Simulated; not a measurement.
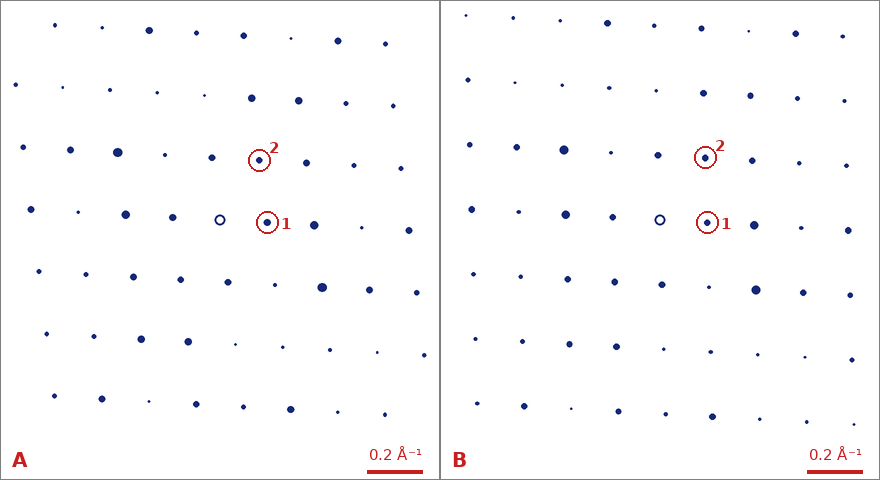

Kinematic electron diffraction patterns (120 kV, B = 0.5 Å², same scale) along [1-10] of the run's own cell, for the start and the end of one relaxation of K2Cl3 with DFT PBE, scalar-relativistic, plane waves, PAW. k mesh 6×6×6. The start is a generated model structure, and the relaxation ends in the nearest stationary point of its symmetry, not necessarily the ground state. Spot 1 is -1 -1 0 and spot 2 is -2 -2 -2 in both.

Start structure:

```yaml
crystal:
  lattice:
    - [3.96048, 2.28658, 7.07501]
    - [-3.96048, 2.28658, 7.07501]
    - [0.00000, -4.57316, 7.07501]
  atoms:
    - { symbol: K, position: [0.35722, 0.35722, 0.35722] }
    - { symbol: K, position: [0.14278, 0.14278, 0.14278] }
    - { symbol: K, position: [0.64278, 0.64278, 0.64278] }
    - { symbol: K, position: [0.85722, 0.85722, 0.85722] }
    - { symbol: Cl, position: [0.53051, 0.96949, 0.25000] }
    - { symbol: Cl, position: [0.25000, 0.53051, 0.96949] }
    - { symbol: Cl, position: [0.96949, 0.25000, 0.53051] }
    - { symbol: Cl, position: [0.46949, 0.03051, 0.75000] }
    - { symbol: Cl, position: [0.75000, 0.46949, 0.03051] }
    - { symbol: Cl, position: [0.03051, 0.75000, 0.46949] }
```

### Which pattern belongs to the start structure, and which to the relaxed one?

B is the start: its cell gives d(1) = 5.761 Å, d(2) = 3.538 Å and an angle of 57.1°. A is the relaxed structure, with d(1) = 5.745 Å (-0.3 %), d(2) = 3.801 Å (+7.5 %) and 59.8°.

### Name reflections whose intensity changes strongly on relaxation.

4 4 4 goes from 20 to 39 % of the strongest spot.

### What did the relaxation do to the structure and the energy?

The volume changed by +1.0 % to 38.83 Å³ an atom; with the mean shift removed, the atoms moved by up to 0.06 Å relative to the cell; the space group stayed R-3c (No. 167); the free energy fell by 1.6 meV an atom. Relaxed cell: a = 8.801 Å, b = 8.801 Å, c = 8.801 Å, α = 51.73°, β = 51.73°, γ = 51.73°.

Timing: the PBE cell relaxation behind this (10 atoms in its input) needed 7.5 min on one thread of Arm Neoverse V1, with a peak memory of 0.82 GiB. The command was `dft run input.yaml --threads 1 --pin off --max-ram 2560MiB --backend cpu --events-out ev --progress --plain --runs-dir out`. The host was shared with other jobs. The program was a development build.
